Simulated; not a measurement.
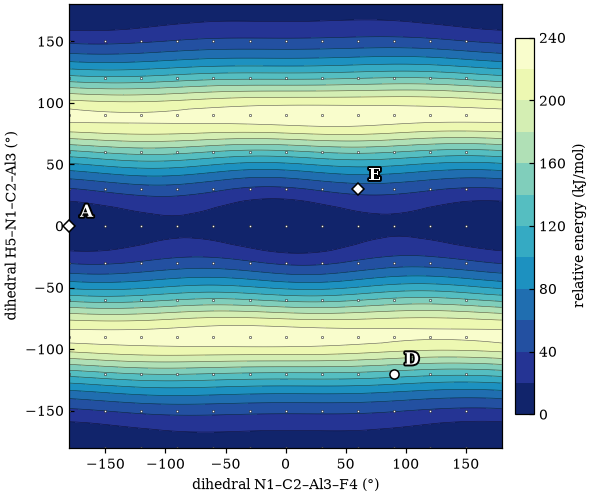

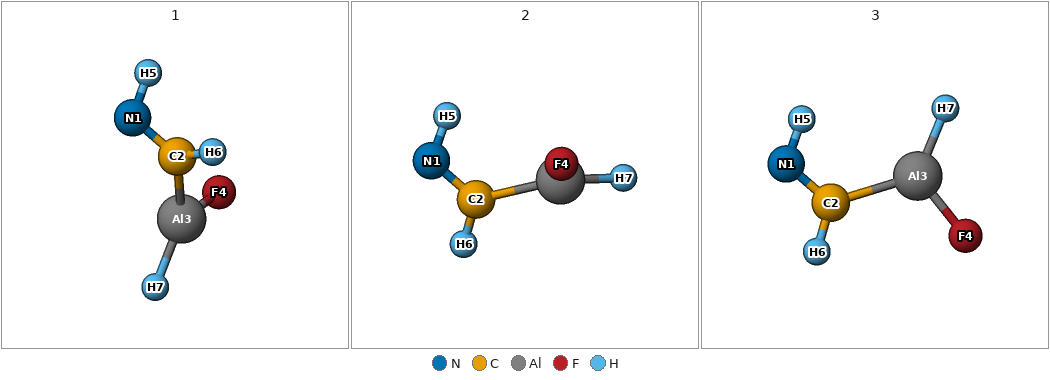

CH₃AlFN, SMILES N=[CH][AlH][F]. 
- The first coordinate is: dihedral N1–C2–Al3–F4; the second: dihedral H5–N1–C2–Al3.
- Nothing is relaxed (all other coordinates rigid).
- The grid has 12 × 12 points; 74 points were computed and 70 follow by symmetry.
- All energies are given in kJ/mol relative to the lowest grid point.
- The dihedral twists a double bond; near 90° a spin-restricted reference is unreliable.
- Method: RKS PBE0-D4/def2-TZVP.

In the figure: filled contours, dots at the grid points, lettered points. Between grid points the surface is interpolated. The numbered pictures are the structures at these points, in random order.

Question: Which structure belongs to which point?

Answer: A is structure 3: dihedral N1–C2–Al3–F4 = −180°, dihedral H5–N1–C2–Al3 = 0°, 3.7 kJ/mol; D is structure 1: dihedral N1–C2–Al3–F4 = 90°, dihedral H5–N1–C2–Al3 = −120°, 131 kJ/mol; E is structure 2: dihedral N1–C2–Al3–F4 = 60°, dihedral H5–N1–C2–Al3 = 30°, 49 kJ/mol.

Time and hardware: the run behind this (7 atoms in its input) took 6.3 min of wall time on one thread of Arm Neoverse V1. Launch command: `dft run input.yaml --threads 1 --pin off --max-ram 2560MiB --backend cpu --events-out ev --progress --plain --runs-dir out`. The host was shared, so the time is rough. The program was a development build.
